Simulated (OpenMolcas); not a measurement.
## Run report: PH2F, single-point calculation

System: PH2F (phosphinous fluoride(8ci,9ci)), SMILES FP.
Method: CCSD/pcseg-0, RHF, in an applied electric field (OpenMolcas 26.06).

The geometry comes from this level: GFN2-xTB.

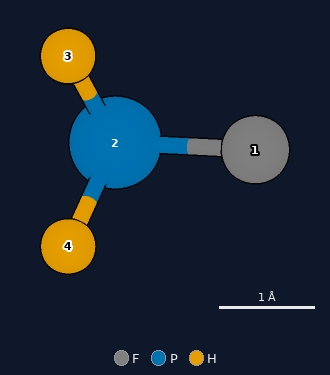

Figure 1. The structure as given in the input (ball-and-stick view, seen on its broad side; atoms are numbered from 1 in the order of the input).

Key numbers

| quantity | value |
| --- | --- |
| outcome | converged |
| total energy | −440.760620 hartree |
| SCF energy | −440.561100 hartree |
| MP2 energy | −440.744254 hartree |
| CCSD energy | −440.760620 hartree |
| correlation energy | −0.199520 hartree |
| basis functions | 26 |
| HOMO of the SCF reference | −11.13 eV |
| LUMO of the SCF reference | 3.59 eV |
| hardware | 1 thread of AMD EPYC (Zen 3), 64 GiB of memory available, shared host |
| wall time | 3.9 s |
| peak memory | 0.19 GiB |

Remarks

Settings noted for this run: frozen set to 5 (from 6); guess set to core (from default).

Input file
```
&GATEWAY
 BasLib=$CurrDir
 Coord
 4
 bohr
 F      2.19310276     1.26394332    -0.42076642
 P     -0.13611697    -0.69746012    -0.90644493
 H     -1.99160126     1.08519412    -0.24483292
 H     -0.06538452    -1.65167732     1.57206316
 Basis=pcseg-0
 Group=NoSym
 RICD
 aCD

&SEWARD

&FFPT
 Dipole
 Y 0.002

&SCF
 Iterations=93
 Core
 PrOrbitals=1 2

&CHCC
 Frozen=5
```

Launched with:
```bash
export MOLCAS_MEM=1860
pymolcas mol.input > mol.log
```

Log
```
--- Start Module: gateway ---

                                              &GATEWAY

                       available to each process: 1.9 GB of memory, 1 thread

 Basis Set     1 Label: F.PCSEG-0
 Basis set is read from library:.
 basistype.tbl is not found

 Basis Set     2 Label: P.PCSEG-0
 Basis set is read from library:.
 basistype.tbl is not found

 Basis Set     3 Label: H.PCSEG-0
 Basis set is read from library:.
 basistype.tbl is not found

++    Symmetry information:
      ---------------------

                    Character Table for C1

                             E
                    a        1  x, y, xy, Rz, z, xz, Ry, yz, Rx, I
--

++    Basis set information:
      ----------------------

      Basis set label: F.PCSEG-0.........

      Electronic valence basis set:
      ------------------
      Associated Effective Charge   9.000000 au
      Associated Actual Charge      9.000000 au
      Nuclear Model: Point charge

      Shell  nPrim  nBasis  Cartesian Spherical Contaminant
         s       6       3        X
         p       3       2        X

      Basis set label: P.PCSEG-0.........

      Electronic valence basis set:
      ------------------
      Associated Effective Charge  15.000000 au
      Associated Actual Charge     15.000000 au
      Nuclear Model: Point charge

      Shell  nPrim  nBasis  Cartesian Spherical Contaminant
         s       9       4        X
         p       6       3        X

      Basis set label: H.PCSEG-0.........

      Electronic valence basis set:
      ------------------
      Associated Effective Charge   1.000000 au
      Associated Actual Charge      1.000000 au
      Nuclear Model: Point charge

      Shell  nPrim  nBasis  Cartesian Spherical Contaminant
         s       3       2        X
--

++    Molecular structure info:
      -------------------------

                    ************************************************
                    **** Cartesian Coordinates / bohr, angstrom ****
                    ************************************************

     Center  Label                x              y              z                     x              y              z
        1      F1               2.193103       1.263943      -0.420766              1.160540       0.668850      -0.222660
        2      P2              -0.136117      -0.697460      -0.906445             -0.072030      -0.369080      -0.479670
        3      H3              -1.991601       1.085194      -0.244833             -1.053910       0.574260      -0.129560
        4      H4              -0.065385      -1.651677       1.572063             -0.034600      -0.874030       0.831900

                    ***************************************
                    *    InterNuclear Distances / bohr    *
                    ***************************************

               1 F1            2 P2            3 H3            4 H4
    1 F1       0.000000
    2 P2       3.083545        0.000000
    3 H3       4.192213        2.656767        0.000000
    4 H4       4.192014        2.656791        3.808134        0.000000

                    *******************************************
                    *    InterNuclear Distances / angstrom    *
                    *******************************************

               1 F1            2 P2            3 H3            4 H4
    1 F1       0.000000
    2 P2       1.631742        0.000000
    3 H3       2.218424        1.405900        0.000000
    4 H4       2.218318        1.405913        2.015178        0.000000

                    **************************************
                    *    Valence Bond Angles / degree    *
                    **************************************
                          Atom centers                 Phi
                      3 H3       2 P2       4 H4        91.56
--

            Nuclear Potential Energy             59.62901755 au

--- Stop Module: gateway /rc=_RC_ALL_IS_WELL_ ---

--- Start Module: seward ---

                                              &SEWARD

                       available to each process: 1.9 GB of memory, 1 thread

               SEWARD will generate:
                  Multipole Moment integrals up to order  2
                  Kinetic Energy integrals
                  Nuclear Attraction integrals (point charge)
                  One-Electron Hamiltonian integrals
                  Velocity integrals
                  Orbital angular momentum around (  0.6805   0.0354  -0.6681 )
                  Velocity quadrupole around (  0.6805   0.0354  -0.6681 )
                  RI decomposed two-electron repulsion integrals stored Cholesky style
                   - aCD auxiliary basis
                   - CD Threshold:   1.00E-04

                   Integrals are discarded if absolute value <: 1.00E-14
                   Integral cutoff threshold is set to       <: 1.00E-16

            Nuclear Potential Energy             59.62901755 au

      Basis set specifications :
      Symmetry species         a
      Basis functions           26

--- Stop Module: seward /rc=_RC_ALL_IS_WELL_ ---
--- Module seward spent 1 second ---

--- Start Module: ffpt ---

                                               &FFPT

                       available to each process: 1.9 GB of memory, 1 thread

      Header of the ONEINT file:
      --------------------------

      Cartesian coordinates in angstrom:
      -----------------------------------------------------
      No.  Label        X            Y            Z
      -----------------------------------------------------
       1   F1         1.16054000   0.66885000  -0.22266000
       2   P2        -0.07203000  -0.36908000  -0.47967000
       3   H3        -1.05391000   0.57426000  -0.12956000
       4   H4        -0.03460000  -0.87403000   0.83190000
      -----------------------------------------------------
      Nuclear repulsion energy =   59.62901755

      The following tasks will be executed:
      -------------------------------------

      FFPT    DIPO    COMP    COMP0   Y= 0.002000

--- Stop Module: ffpt /rc=_RC_ALL_IS_WELL_ ---

--- Start Module: scf ---

                                                &SCF

                       available to each process: 1.9 GB of memory, 1 thread

++    Input section:
      --------------

      Header of the integral files:

      Cartesian coordinates in angstrom:
      -----------------------------------------------------
      No.  Label        X            Y            Z
      -----------------------------------------------------
       1   F1         1.16054000   0.66885000  -0.22266000
       2   P2        -0.07203000  -0.36908000  -0.47967000
       3   H3        -1.05391000   0.57426000  -0.12956000
       4   H4        -0.03460000  -0.87403000   0.83190000
      -----------------------------------------------------
      Nuclear repulsion energy =   59.62787230
--

++    Orbital specifications:
      -----------------------

      Symmetry species               1
                                     a
      Frozen orbitals                0
      Aufbau                        13
      Start temperature = 0.500
      End temperature   = 0.010
      Temperature Factor= 0.460
      Deleted orbitals               0
      Total number of orbitals      26
      Number of basis functions     26
--

      Molecular charge                           0.000

++    Optimization specifications:
      ----------------------------

      SCF Algorithm: LK-RI/DF
      LK screening threshold:                     4.50E-02
      Local-Exchange (LK) algorithm.
       - the density matrix is decomposed
      The actual AO density is used
      Number of density matrices in core                 5
      Maximum number of NDDO SCF iterations             93
      Maximum number of HF SCF iterations               93
      Threshold for SCF energy change             1.00E-09
      Threshold for density matrix                1.00E-04
      Threshold for Fock matrix                   1.50E-04
      Threshold for linear dependence             1.00E-09
      Threshold at which DIIS is turned on        1.50E-01
      Maximum depth in the DIIS procedure                5
      Maximum depth in the BFGS Hessian update          30
      Threshold at which QNR/C2DIIS is turned on  7.50E-02
      Threshold for Norm(delta) (QNR/C2DIIS)      1.00E-03
      All orbitals punched on: SCFORB
--

      Starting vectors from core diagonalization

++ Convergence information
                                   SCF        iterations: Energy and convergence statistics

Iter     Tot. SCF        One-elec.       Two-elec.     Energy      Max Dij or  Max Fij      DNorm      TNorm      AccCon     Time
         Energy          Energy          Energy        Change      Delta Norm                                                in Sec.
   1  -425.690778454  -766.817764778   281.499114024   0.00E+00    6.25E-01*   1.37E+00*    1.36E+01   9.88E+01   None         0.
   2  -424.265495525  -684.854107713   200.960739887   1.43E+00*   4.34E-01*   7.01E-01*    4.02E+01   8.35E+01   EDIIS        0.
   3  -439.454009878  -729.566365190   230.484483011  -1.52E+01*   4.31E-01*   4.44E-01*    8.32E+00   8.97E+01   EDIIS        0.
   4  -439.896137354  -726.152015692   226.628006037  -4.42E-01*   2.47E-01*   2.99E-01*    7.69E+00   8.92E+01   EDIIS        0.
   5  -440.477852674  -730.982193597   230.876468622  -5.82E-01*   1.49E-01*   1.94E-01*    7.45E+00   8.99E+01   EDIIS        0.
   6  -440.532767086  -728.631501308   228.470861921  -5.49E-02*   5.38E-02*   9.86E-02*    7.45E+00   8.95E+01   EDIIS        0.
   7  -440.556599480  -729.908168878   229.723697097  -2.38E-02*   2.83E-02*   4.34E-02*    7.41E+00   8.97E+01   EDIIS        0.
   8  -440.559614311  -729.331242133   229.143755521  -3.01E-03*   1.32E-02*   2.88E-02*    7.42E+00   8.97E+01   EDIIS        0.

       Fermi aufbau procedure completed!
      nOcc=   13

   9  -440.560874070  -729.625223773   229.436477403  -1.26E-03*   2.13E-03*   6.54E-03*    7.41E+00   8.97E+01   c2DIIS       0.
  10  -440.561098565  -729.542404150   229.353433284  -2.24E-04*   7.42E-04    2.81E-04*    7.41E+00   8.97E+01   QNRc2DIIS    0.
  11  -440.561099622  -729.541977512   229.353005590  -1.06E-06*   6.03E-04    1.36E-04     7.41E+00   8.97E+01   QNRc2DIIS    0.
  12  -440.561099885  -729.541664607   229.352692421  -2.64E-07*   6.77E-05    1.59E-05     7.41E+00   8.97E+01   QNRc2DIIS    0.
  13  -440.561099889  -729.541452807   229.352480618  -3.18E-09*   1.03E-05    1.31E-05     7.41E+00   8.97E+01   QNRc2DIIS    0.
  14  -440.561099889  -729.541565683   229.352593494  -6.14E-10    5.72E-06    1.54E-06     7.41E+00   8.97E+01   QNRc2DIIS    0.

       Convergence after  14 Iterations
--

 *****************************************************************************************************************************
 *                                             SCF/KS-DFT Program, Final results                                             *
 *                                                       Final Results                                                       *
 *****************************************************************************************************************************

::    Total SCF energy                               -440.5610998891
      One-electron energy                            -729.5415656834
      Two-electron energy                             229.3525934937
      Nuclear repulsion energy                         59.6278723006
      Kinetic energy (interpolated)                   441.2719040475
      Virial theorem                                    0.9983891924
      Total spin, S(S+1)                                0.0000000000
      Total spin, S                                     0.0000000000
      Max non-diagonal density matrix element           0.0000052080
      Max non-diagonal Fock matrix element              0.0000009305

      All orbitals with orbital energies smaller than  E(LUMO)+0.5 are printed

++    Molecular orbitals:
      -------------------

      Title: SCF orbitals

      Molecular orbitals for symmetry species 1: a

      Basis set list:
        1 F1     1s                 10 P2     1s                 19 P2     2py
        2 F1     1s                 11 P2     1s                 20 P2     2pz
        3 F1     1s                 12 P2     1s                 21 P2     2pz
        4 F1     2px                13 P2     1s                 22 P2     2pz
        5 F1     2px                14 P2     2px                23 H3     1s
        6 F1     2py                15 P2     2px                24 H3     1s
        7 F1     2py                16 P2     2px                25 H4     1s
        8 F1     2pz                17 P2     2py                26 H4     1s
        9 F1     2pz                18 P2     2py

  Index Energy  Occupation Coefficients ...

    1  -79.9667    2.0000         10 P2     1s     ( 0.993),

    2  -26.2544    2.0000          1 F1     1s     ( 0.986),

    3   -7.4658    2.0000         11 P2     1s     ( 1.066),

    4   -5.4741    2.0000         14 P2     2px    ( 0.840),

    5   -5.4738    2.0000         14 P2     2px    ( 0.484),    17 P2     2py    (-0.703),    20 P2     2pz    ( 0.464),

    6   -5.4714    2.0000         17 P2     2py    ( 0.555),    20 P2     2pz    ( 0.796),

    7   -1.5634    2.0000          1 F1     1s     (-0.300),     2 F1     1s     ( 0.529),     3 F1     1s     ( 0.530),

    8   -0.8830    2.0000         11 P2     1s     (-0.422),    12 P2     1s     ( 0.583),

    9   -0.6607    2.0000          4 F1     2px    ( 0.227),     5 F1     2px    ( 0.264),     6 F1     2py    (-0.337),     7 F1     2py    (-0.396),
                                   8 F1     2pz    ( 0.206),     9 F1     2pz    ( 0.241),

   10   -0.6574    2.0000          6 F1     2py    ( 0.245),     7 F1     2py    ( 0.307),     8 F1     2pz    ( 0.395),     9 F1     2pz    ( 0.465),

   11   -0.6218    2.0000          4 F1     2px    ( 0.382),     5 F1     2px    ( 0.491),

   12   -0.5167    2.0000          4 F1     2px    (-0.136),     5 F1     2px    (-0.174),     6 F1     2py    ( 0.195),     7 F1     2py    ( 0.250),
                                   9 F1     2pz    (-0.166),    18 P2     2py    (-0.178),    19 P2     2py    (-0.176),    23 H3     1s     (-0.271),
                                  24 H3     1s     (-0.252),    25 H4     1s     ( 0.272),    26 H4     1s     ( 0.246),

   13   -0.4090    2.0000          9 F1     2pz    (-0.221),    11 P2     1s     ( 0.226),    12 P2     1s     (-0.310),    13 P2     1s     (-0.362),
                                  19 P2     2py    ( 0.270),    21 P2     2pz    ( 0.256),    22 P2     2pz    ( 0.429),

   14    0.1320    0.0000         16 P2     2px    ( 1.008),    24 H3     1s     ( 0.563),    26 H4     1s     ( 0.542),

   15    0.1729    0.0000         16 P2     2px    ( 0.626),    19 P2     2py    (-0.924),    22 P2     2pz    ( 0.575),    24 H3     1s     ( 1.092),
                                  26 H4     1s     (-1.032),

   16    0.2287    0.0000         13 P2     1s     (-1.377),    22 P2     2pz    (-0.915),    24 H3     1s     ( 1.195),    26 H4     1s     ( 1.246),

   17    0.5132    0.0000         12 P2     1s     ( 2.281),    13 P2     1s     (-3.682),

--

++    Molecular charges:
      ------------------

      Mulliken charges per centre and basis function type
      ---------------------------------------------------

                F1      P2      H3      H4
      1s       4.0031  5.7351  0.9925  0.9783
      2px      1.8086  2.5225  0.0000  0.0000
      2pz      1.9693  3.2897  0.0000  0.0000
      2py      1.8467  2.8541  0.0000  0.0000
      Total    9.6278 14.4014  0.9925  0.9783

      N-E     -0.6278  0.5986  0.0075  0.0217

      Total electronic charge=   26.000000

      Total            charge=   -0.000000
--

++    Molecular properties:
      ---------------------

      Charge (e):
                      =   -0.0000
      Dipole Moment (debye):
      Origin of the operator (angstrom)=    0.3601    0.0187   -0.3535
                   X= -2.1641E+00               Y= -1.2381E+00               Z=  5.9294E-01           Total=  2.5627E+00
      Quadrupole Moment (debye*angstrom):
      Origin of the operator (angstrom)=    0.3601    0.0187   -0.3535
                  XX= -1.9437E+01              XY= -1.0532E+00              XZ= -8.4494E-01              YY= -2.0363E+01
                  YZ= -1.5378E+00              ZZ= -1.9988E+01
      In traceless form (debye*angstrom)
                  XX=  7.3808E-01              XY= -1.5797E+00              XZ= -1.2674E+00              YY= -6.5044E-01
                  YZ= -2.3066E+00              ZZ= -8.7637E-02
--

--- Stop Module: scf /rc=_RC_ALL_IS_WELL_ ---
--- Module scf spent 1 second ---

--- Start Module: chcc ---

                                               &CHCC

                       available to each process: 1.9 GB of memory, 1 thread

  Serial run
 Number of Cholesky vectors        89 on node (host)
 Max Size              :     232497285 in r*8 Words,   1773.8 Mb,  1.7 Gb

 None of OnTheFly/PreCalculate
 algorithm was selected. Using
 default: PreCalculate (1)

     Cholesky Based Closed-Shell CCSD code

 ---------------------------------------------------
 Frozen Orbitals                   :         5
 Occupied Orbitals                 :         8
 Virtual Orbitals                  :        13
 Total number of Cholesky Vectors  :        89
 ---------------------------------------------------
 Large Virtual Segmentation        :  auto
 Small Vectors Segmentation        :  auto
 Cholesky Vectors Segmentation     :        89
 ---------------------------------------------------
 Generate Scratch Files?                :  Yes
 Precalculate (1) / On-the-Fly (0) Alg. :    1
 3 and 4-ext. MO integrals distribute?  :    1
 Parallel Join of varios MO integrals   :    2
 ---------------------------------------------------
 Convergence Threshold             :  1.00E-06
 Maximum number of Iterations      :        40
 ---------------------------------------------------
 Lun Number for Aux. Matrixes      :        13
 BLAS/FTN Matrix Handling          :         1
 Start from RstFil ?               :        No
 Print level                       :         1
 ---------------------------------------------------

 ===============================
 Autogenerating segmentation
 Nprocs:        1

 Final segmentation (Large/Small/Cholesky):    2   1      89
 ===============================

 Real Allocated Memory :         69128 in r*8 Words,      0.5 Mb,  0.5 Gb

 E2 MP2    : -0.183154405061
 E2 ss     : -0.040865954786
 E2 os     : -0.142288450275

  V4 ints compressing factor:    5.0685004436557231
  Generation of integrals (Reord_chcc) done

 ------------------------
 Starting CCSD iterations
 ------------------------

                   CCSD Energy      Difference

 Iteration :   1 -0.190762152540
 Iteration :   2 -0.197043750953  0.006281598413
 Iteration :   3 -0.198364710743  0.001320959790
 Iteration :   4 -0.199094756074  0.000730045331
 Iteration :   5 -0.199307908970  0.000213152896
 Iteration :   6 -0.199429850818  0.000121941848
 Iteration :   7 -0.199473427275  0.000043576457
 Iteration :   8 -0.199498446895  0.000025019620
 Iteration :   9 -0.199508937377  0.000010490483
 Iteration :  10 -0.199514893829  0.000005956452
 Iteration :  11 -0.199517697797  0.000002803968
 Iteration :  12 -0.199519275868  0.000001578070
 Iteration :  13 -0.199520077643  0.000000801776

  Final CCSD energy decomposition
 E1 CCSD energy :  0.000000000000
 E2 CCSD energy : -0.199520077643
 E2 CCSD ss     : -0.035119567142
 E2 CCSD os     : -0.164400510501

--- Stop Module: chcc /rc=_RC_ALL_IS_WELL_ ---

.##################.
.# Happy landing! #.
.##################.

    Timing: Wall=3.36 User=2.57 System=0.69
```

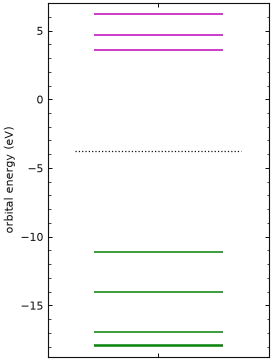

Figure 2. Orbital energies near the frontier (SCF reference); the dotted line parts filled from empty levels, and levels within 0.02 eV of each other stand side by side. Highest filled −11.13 eV, lowest empty 3.59 eV, 14.72 eV apart.
